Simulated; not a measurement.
## honeycomb SiC 4 layers, AA': dipole of the cell against applied field, fitted and tested on a withheld row

System: honeycomb SiC 4 layers, AA', 4 C and 4 Si in the cell. Cell as run: a = 3.151, b = 3.151, c = 25.209 Å, angles 90.0, 90.0, 120.0°, 8 atoms. From the study “4-layer honeycomb SiC (AA') in a perpendicular field”.

Method: plane-wave DFT, PBE-D3(BJ), built-in PAW; response to a field along the normal, atoms held. The program's warnings: xc potential rough in thin density. Semilocal functionals give gaps that are too small, and excitons are not included.

Results; the value marked ? is withheld:

```csv
applied field (V/Å),dipole of the cell (e·Å)
-0.1,-0.0434
0,0.0000
0.1,0.0434
0.2,?
0.3,0.1302
```

Fit the rows given and predict the dipole of the cell at applied field = 0.2 V/Å.

**Law.** In a weak field the induced dipole is proportional to the field, so the points should lie on a straight line whose intercept is the permanent dipole. In symbols, p = c0 + c1 F, with dipole of the cell in e·Å.

**Fit.** Least squares on 4 rows: the means are 0.075 for F and 0.03255 for the value; the sums about the means are Sxx = 0.0875 and Sxy = 0.037975. So c1 = Sxy/Sxx = 0.434 and c0 = 0.03255 − c1 × 0.075 = 0.

```csv
applied field (V/Å),computed,fit,computed − fit
-0.1,-0.0434,-0.04340,0.00000
0,0.0000,0.00000,0.00000
0.1,0.0434,0.04340,0.00000
0.3,0.1302,0.13020,0.00000
```

The slope, 0.434 e Å²/V, is the response of the cell; times 14.40 eV Å it is a polarisability volume α of 6.25 Å³. Over the cell's area of 8.597 Å², 4πα/A = 9.14 Å, which in a slab model is d (1 − 1/ε).

**Prediction.** At applied field = 0.2 V/Å the law predicts 0.08680 e·Å. The computed value is 0.0867 e·Å, 0.00010 below the prediction (0.1 % of it). The row lies between fitted rows, so this is an interpolation.

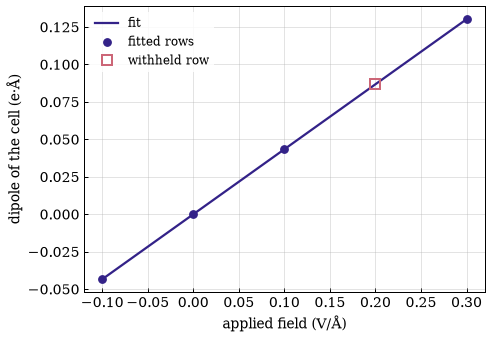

The rows, the fitted law and the withheld row.

Wall times in the study that this comes from, which may hold more runs than are used here (PBE-D3(BJ), SiC, 8 atoms, k-mesh 18×18×1, cutoff 420 eV), all on 2 threads of Arm Neoverse N1, shared host:

| run | runs | wall time |
| --- | --- | --- |
| SCF, bands and DOS | 1 | 37 s |
| SCF and bands | 4 | 43 s each |

[Logs are printed without paths, hosts, clocks, repeated set-up lines and the standing remarks that a program may print on its own settings, such as how far it seeks lower states.]

[Hosts, paths, dates, database ids (printed as entryN), source tags and the programs' standing remarks are cut or masked in the printed files.]

[Maps of the electrostatic potential energy from the program leave out the sawtooth potential of an applied field or a dipole correction, so their vacuum need not be flat; planar profiles and work functions include it.]
